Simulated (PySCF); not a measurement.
**C7H11FOSi (SMILES CC#C/C=C(/CCF)[SiH2]O): density, localisation and related maps**

Input

```
{"job": {"kind": "nmr", "xc": "PBE0", "basis": "pcSseg-1"}, "charge": 0, "multiplicity": 1}
C      4.183864    -0.053198    -0.486028
C      2.761781    -0.301324    -0.544282
C      1.575514    -0.504196    -0.577596
C      0.195380    -0.763048    -0.653428
C     -0.672377    -0.425407     0.308235
C     -2.133164    -0.735819     0.114911
C     -2.898475     0.463040    -0.439504
F     -3.028857     1.450642     0.514528
Si    -0.114501     0.442721     1.896330
O     -1.385357     0.712743     2.870567
H      4.728614    -0.997547    -0.498298
H      4.432395     0.486516     0.427434
H      4.496609     0.541262    -1.344693
H     -0.131718    -1.270389    -1.557928
H     -2.584222    -1.025099     1.066285
H     -2.261030    -1.557948    -0.594350
H     -3.916719     0.186515    -0.732484
H     -2.372991     0.916304    -1.285646
H      0.698868    -0.446891     2.716057
H      0.557820     1.694478     1.538638
H     -2.140355     1.203588     2.550994
```

Command:

```sh
OMP_NUM_THREADS=1 python probes_run.py task.json out
```

Geometry: GFN2-xTB.

The calculation used PBE0/pcSseg-1, SCF density, gas phase, non-relativistic (PySCF).

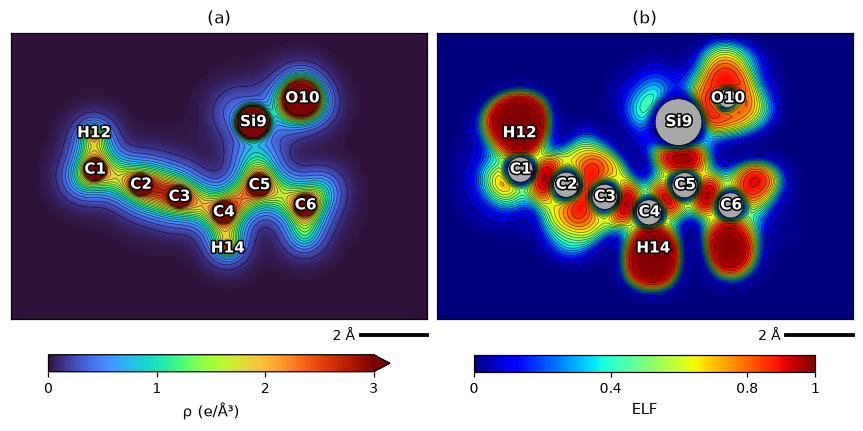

Figure 1. (a) electron density; (b) electron localisation function on the plane of atoms C5, Si9 and O10. Grey discs cover the atomic cores in the ELF map.

> What do the fields say about this system?

- The section cuts through C, Si, O and H sites.
- C–C (1.20 Å): ρ at the midpoint is about 2.7 e/Å³; the ELF peaks at about 0.85 between the atoms (a short, multiple covalent bond).
- Si–O (1.62 Å): ρ at the midpoint is about 1.2 e/Å³; the ELF peaks at about 0.85 between the atoms: a short, strongly polar bond.
- C–Si (1.89 Å): ρ at the midpoint is about 0.94 e/Å³; the ELF peaks at about 1 between the atoms; a covalent bond.
- C–C (1.34 Å): ρ is about 2.3 e/Å³ halfway; the ELF peaks at about 0.90 between the atoms; a short, multiple covalent bond.
- C–H (1.09 Å): ρ is about 2 e/Å³ halfway; the ELF climbs to about 1 towards the hydrogen, as it does in any bond to H (a covalent bond by its length).
- The ELF also peaks beside O10, away from the bonds: lone-pair regions.

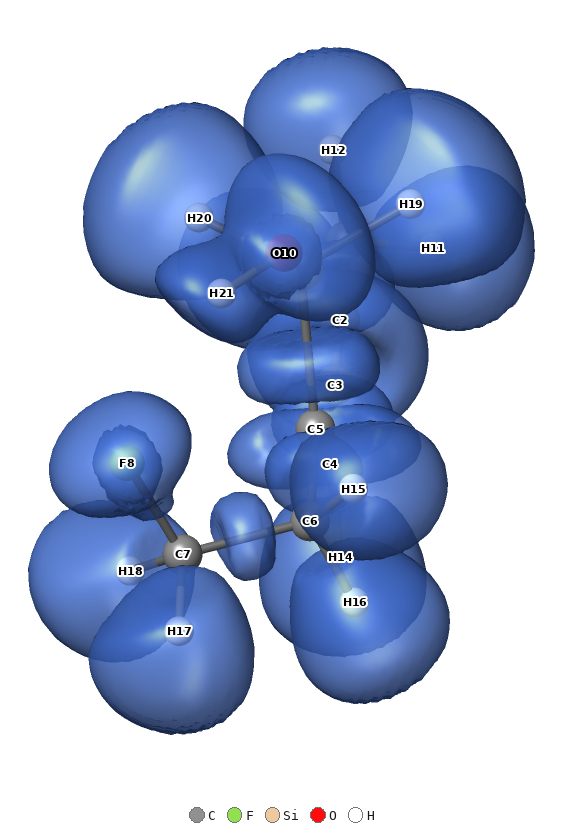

Figure 2. Isosurface of the ELF at 0.75 (blue), seen at an oblique angle. Core shells and regions of very low density are left out.

> Describe the localisation domains.

At this value the surface marks out six regions between bonded C–C atoms (shared pairs), one region between bonded C–Si atoms (shared pairs), ten regions around hydrogen nuclei, one region on F in which the atom's valence shell and bonds are merged and one joined region spread over several atoms (H, O), in which their bonds and any lone pairs are merged. Profiles from the grid: C–F (1.38 Å): the ELF peaks at about 0.85 between the atoms (a polar covalent bond).

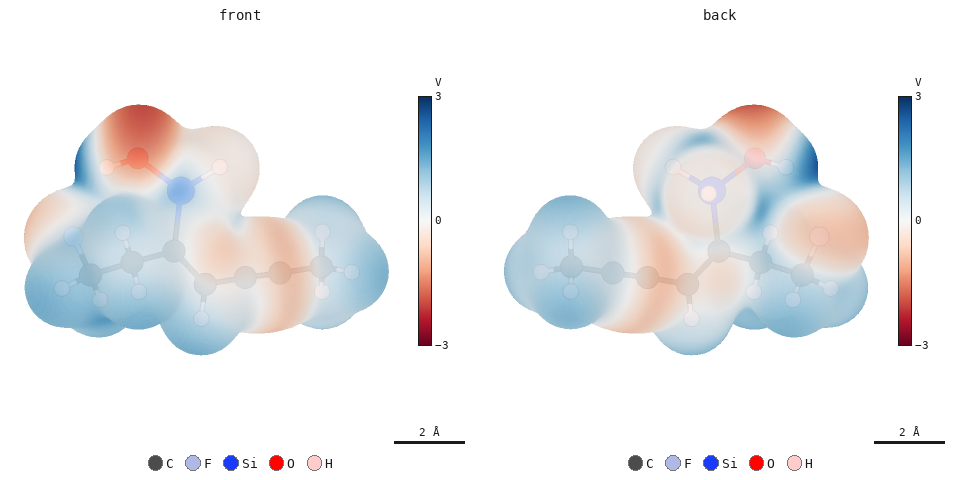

Figure 3. The molecular electrostatic potential painted on the density surface at 0.004 e/bohr³, seen from the front and from behind; the colour scale runs from red (negative) to blue (positive).

> Describe the electrostatic potential map.

The most negative region (about −1.9 V, or −44 kcal/mol for a unit charge) lies over O10, the most positive (about +2.2 V, or +51 kcal/mol for a unit charge) over H21. O10 is a likely acceptor of a hydrogen bond.

> How polar is the molecule by this calculation?

Its dipole moment is 2.70 D.

The PBE0/pcSseg-1 NMR shielding run behind this (21 atoms in its input) took 61 s of wall time on one thread of Arm Neoverse V1, with a peak memory of 1 GiB. The host was shared with other jobs, which can slow a run.
